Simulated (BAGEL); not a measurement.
# C2H4BCl (SMILES ClB1CC1) at HF/3-21G (density fitting with qzvpp-jkfit)

What is the energy change on altering one bond length of C2H4BCl at HF/3-21G (density fitting with qzvpp-jkfit)? 

The calculation is run with BAGEL 1.2.2.

7 further runs of the same task are left out: 6 that didn't finish, 1 set aside as unsound or not needed.

## Step 1: The structure to begin with

C2H4BCl: 8 atoms, total charge 0, spin state singlet. As SMILES, `ClB1CC1`. Geometry: relaxed at PBE0-D4/def2-TZVP.

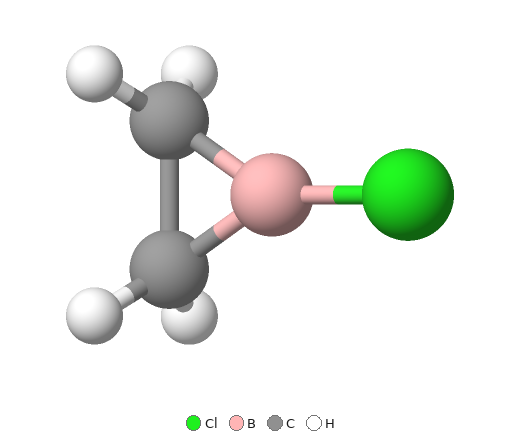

Viewed from a chosen angle; chlorine green, boron pink, carbon grey, hydrogen white.

## Step 2: The energy at HF/3-21G (density fitting with qzvpp-jkfit)

The input, input.json:

```json
{ "bagel" : [

{
  "title" : "molecule",
  "basis" : "3-21g",
  "df_basis" : "qzvpp-jkfit",
  "angstrom" : "true",
  "geometry" : [
    { "atom" : "Cl", "xyz" : [      -2.493000,       0.742700,      -0.419700 ] },
    { "atom" : "B", "xyz" : [      -0.868600,       0.256400,      -0.152000 ] },
    { "atom" : "C", "xyz" : [       0.564700,       0.635200,       0.151600 ] },
    { "atom" : "C", "xyz" : [       0.151300,      -0.857000,      -0.051400 ] },
    { "atom" : "H", "xyz" : [       1.189700,       1.082900,      -0.616100 ] },
    { "atom" : "H", "xyz" : [       0.853700,       0.935000,       1.155100 ] },
    { "atom" : "H", "xyz" : [       0.515300,      -1.352300,      -0.947300 ] },
    { "atom" : "H", "xyz" : [       0.179100,      -1.500100,       0.823900 ] }
  ]
},

{ "title" : "hf" },

{ "title" : "print", "file" : "orbitals.molden", "orbitals" : "true" }

]}
```

Command:

```bash
BAGEL_NUM_THREADS=1 BAGEL input.json > input.out
```

Standard output:

```text
* using 1 threads per process

  ===============================================================
  ===============================================================

  *** Geometry ***

  { "atom" : "Cl", "xyz" : [     -4.711087,      1.403500,     -0.793118 ] },
  { "atom" : "B", "xyz" : [     -1.641416,      0.484526,     -0.287238 ] },
  { "atom" : "C", "xyz" : [      1.067128,      1.200354,      0.286482 ] },
  { "atom" : "C", "xyz" : [      0.285916,     -1.619495,     -0.097132 ] },
  { "atom" : "H", "xyz" : [      2.248207,      2.046384,     -1.164260 ] },
  { "atom" : "H", "xyz" : [      1.613259,      1.766894,      2.182823 ] },
  { "atom" : "H", "xyz" : [      0.973776,     -2.555477,     -1.790138 ] },
  { "atom" : "H", "xyz" : [      0.338450,     -2.834778,      1.556945 ] },

  Number of auxiliary basis functions:      425

  Since a DF basis is specified, we compute 2- and 3-index integrals:
    o Being stored without compression. Storage requirement is 0.008 GB

  Number of basis functions:       48
  Number of electrons      :       38

    * METHOD: MOLECULE                             0.13

  *** RHF ***

  === Nuclear Repulsion ===
   127.0722980802

      * DIIS with orbital gradients will be used.

  === RHF iteration (3-21g) ===
      0       -559.38409538          0.01792034           0.02
      1       -559.44908046          0.00576849           0.02
      2       -559.45606565          0.00160589           0.02
      3       -559.45680416          0.00022486           0.02
      4       -559.45682397          0.00007814           0.02
      5       -559.45682668          0.00001168           0.02
      6       -559.45682675          0.00000295           0.02
      7       -559.45682676          0.00000048           0.02
      8       -559.45682676          0.00000015           0.02
      9       -559.45682676          0.00000005           0.02
     10       -559.45682676          0.00000001           0.02
     11       -559.45682676          0.00000000           0.02
    * SCF iteration converged.

    * Permanent dipole moment:
           (   -0.644602,     0.192946,    -0.106239) a.u.

    * METHOD: HF                                   0.35

    * METHOD: PRINT                                0.01

  ===============================================================
```

Run time: 0.62 s. Hardware: 1 thread of Arm Neoverse V1, shared host.

## Step 3: The distorted shape at the same level

The input, hf.json:

```json
{ "bagel" : [

{
  "title" : "molecule",
  "basis" : "3-21g",
  "df_basis" : "qzvpp-jkfit",
  "angstrom" : true,
  "geometry" : [
    { "atom" : "Cl", "xyz" : [      -2.501341,       0.935653,      -0.682321 ] },
    { "atom" : "B", "xyz" : [      -0.876941,       0.449353,      -0.414621 ] },
    { "atom" : "C", "xyz" : [       0.556359,       0.828153,      -0.111021 ] },
    { "atom" : "C", "xyz" : [       0.142959,      -0.664047,      -0.314021 ] },
    { "atom" : "H", "xyz" : [       1.181359,       1.275853,      -0.878721 ] },
    { "atom" : "H", "xyz" : [       0.845359,       1.127953,       0.892479 ] },
    { "atom" : "H", "xyz" : [       0.506959,      -1.159347,      -1.209921 ] },
    { "atom" : "H", "xyz" : [       0.179100,      -1.500100,       0.823900 ] }
  ]
},

{ "title" : "hf" },

{ "title" : "print", "file" : "orbitals.molden", "orbitals" : true }

]}
```

Command:

```bash
BAGEL_NUM_THREADS=1 BAGEL hf.json > hf.out
```

Standard output:

```text
* using 1 threads per process

  ===============================================================
  ===============================================================

  *** Geometry ***

  { "atom" : "Cl", "xyz" : [     -4.726849,      1.768128,     -1.289400 ] },
  { "atom" : "B", "xyz" : [     -1.657178,      0.849154,     -0.783520 ] },
  { "atom" : "C", "xyz" : [      1.051366,      1.564982,     -0.209799 ] },
  { "atom" : "C", "xyz" : [      0.270153,     -1.254867,     -0.593414 ] },
  { "atom" : "H", "xyz" : [      2.232445,      2.411013,     -1.660542 ] },
  { "atom" : "H", "xyz" : [      1.597497,      2.131522,      1.686541 ] },
  { "atom" : "H", "xyz" : [      0.958014,     -2.190848,     -2.286419 ] },
  { "atom" : "H", "xyz" : [      0.338450,     -2.834778,      1.556945 ] },

  Number of auxiliary basis functions:      425

  Since a DF basis is specified, we compute 2- and 3-index integrals:
    o Being stored without compression. Storage requirement is 0.008 GB

  Number of basis functions:       48
  Number of electrons      :       38

    * METHOD: MOLECULE                             0.13

  *** RHF ***

  === Nuclear Repulsion ===
   125.9246242749

      * DIIS with orbital gradients will be used.

  === RHF iteration (3-21g) ===
      0       -559.34220682          0.01759535           0.02
      1       -559.40573775          0.00578271           0.02
      2       -559.41289036          0.00175091           0.02
      3       -559.41372336          0.00024939           0.02
      4       -559.41374681          0.00008780           0.02
      5       -559.41375015          0.00001239           0.02
      6       -559.41375024          0.00000414           0.02
      7       -559.41375024          0.00000155           0.02
      8       -559.41375024          0.00000035           0.02
      9       -559.41375024          0.00000014           0.02
     10       -559.41375024          0.00000006           0.02
     11       -559.41375024          0.00000002           0.02
     12       -559.41375024          0.00000001           0.02
    * SCF iteration converged.

    * Permanent dipole moment:
           (   -0.645769,     0.124742,    -0.058041) a.u.

    * METHOD: HF                                   0.37

    * METHOD: PRINT                                0.01

  ===============================================================
```

Run time: 0.62 s. Hardware: 1 thread of Arm Neoverse V1, shared host.

## Step 4: Summary of results

Level: HF/3-21G (density fitting with qzvpp-jkfit).

| quantity | value |
| --- | --- |
| first shape: total energy | -559.45683 Eh |
| first shape: dipole moment | 1.73 D |
| first shape: HOMO energy | -10.51 eV |
| first shape: LUMO energy | 2.76 eV |
| first shape: HOMO–LUMO gap | 13.26 eV |
| distorted shape: total energy | -559.41375 Eh |
| distorted shape: dipole moment | 1.68 D |
| distorted shape: HOMO energy | -10.49 eV |
| distorted shape: LUMO energy | 2.46 eV |
| distorted shape: HOMO–LUMO gap | 12.95 eV |
| energy change with the C4–H8 bond stretched from 1.087 to 1.412 Å | 1.172 eV |

What this shows: With the C4–H8 bond stretched from 1.087 to 1.412 Å the energy rises by 1.17 eV (27 kcal/mol). The first shape isn't relaxed at this level, so the change isn't measured from a minimum.
